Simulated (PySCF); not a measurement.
## Electronic structure of C₆H₁₁O (doublet) in real space

```xyz
18

C    -1.8256    1.1898   -0.5203
C    -1.0460   -0.0310   -0.7999
O    -1.8154   -1.1862   -1.0021
C    -0.1145   -0.1128    0.4175
C    -0.4702   -0.7309    1.5358
C     1.2144    0.5683    0.2604
C     2.2141   -0.3592   -0.4330
H    -2.7157    1.1227    0.0770
H    -1.3842    2.1551   -0.6664
H    -0.4376    0.0754   -1.7043
H    -2.4891   -1.2324   -0.3149
H     0.1866   -0.7612    2.3889
H    -1.4094   -1.2457    1.6485
H     1.0975    1.4785   -0.3308
H     1.6023    0.8464    1.2422
H     2.3692   -1.2553    0.1629
H     1.8458   -0.6595   -1.4110
H     3.1692    0.1444   -0.5622
```

Geometry: GFN2-xTB.

All numbers below come from PySCF 2.14.0, density-fitted response routines, UKS B3LYP, pcH-1 on C H O, non-relativistic, mean-field spin-orbit, GIAO.

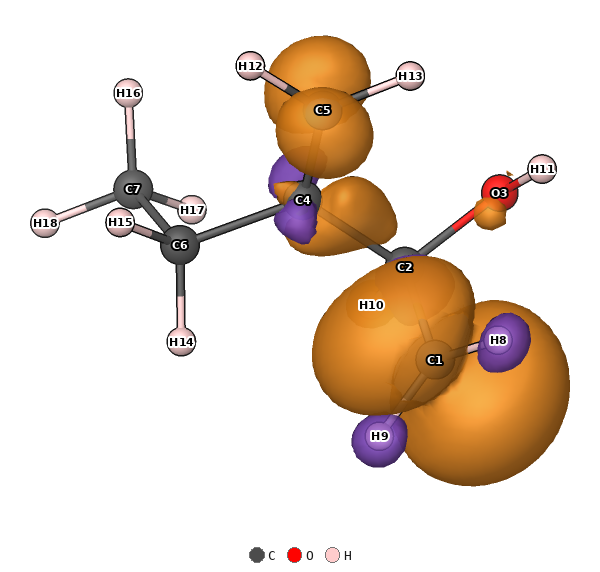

Figure 1. Isosurfaces of the spin density (α minus β) at +0.02 (orange) and −0.02 e/Å³ (purple), seen at a tilt.

> Where is the unpaired spin?

The unpaired spin (1 electron) lies mostly on C1 (about 0.7) and C5 (about 0.1), in electrons by Hirshfeld's partition.

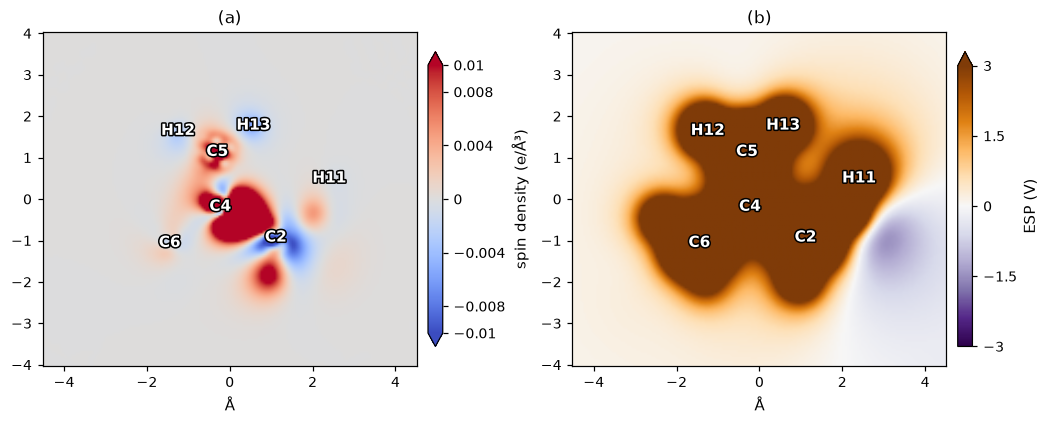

Figure 2. (a) spin density; (b) molecular electrostatic potential on the plane of atoms C4, C5 and H13.

> What do the fields say about this system?

The section cuts through C and H sites. The unpaired spin (1 electron) lies mostly on C1 (about 0.7) and C5 (about 0.1), in electrons by Hirshfeld's partition. In this plane, outside the dense part of the molecule, the potential is most negative (−1.4 V) near O3, which lies off the plane.

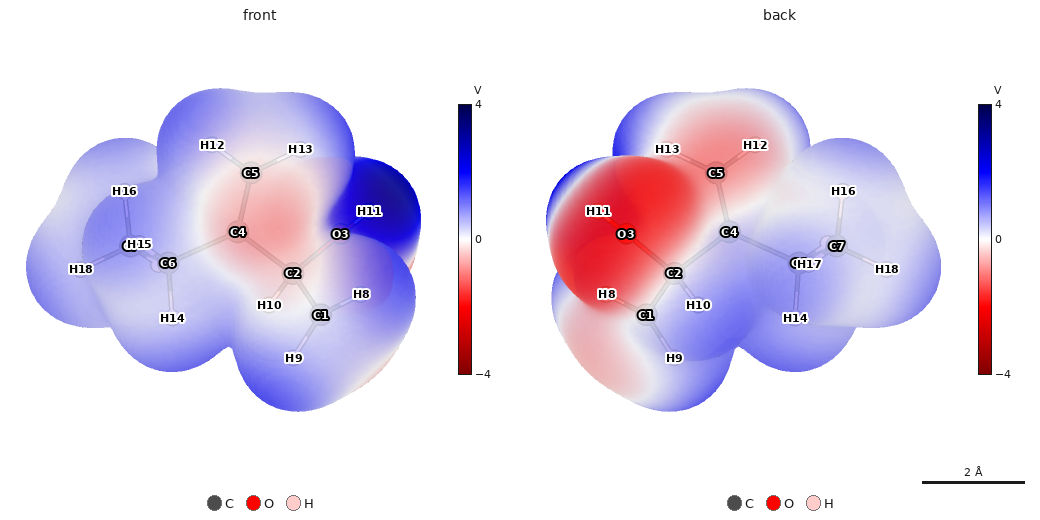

Figure 3. The molecular electrostatic potential painted on the density surface at 0.004 e/bohr³, seen from the front and from behind; red is negative and blue positive.

> Where is the surface potential most negative and most positive?

The most negative region (about −1.9 V, or −44 kcal/mol for a unit charge) lies over O3, the most positive (about +3.0 V, or +69 kcal/mol for a unit charge) over H11. O3 is a likely acceptor of a hydrogen bond.

Run time: the PySCF run behind this (18 atoms in its input) needed 81 s on one thread of Arm Neoverse V2, with a peak memory of 0.98 GiB. The host was shared with other jobs.
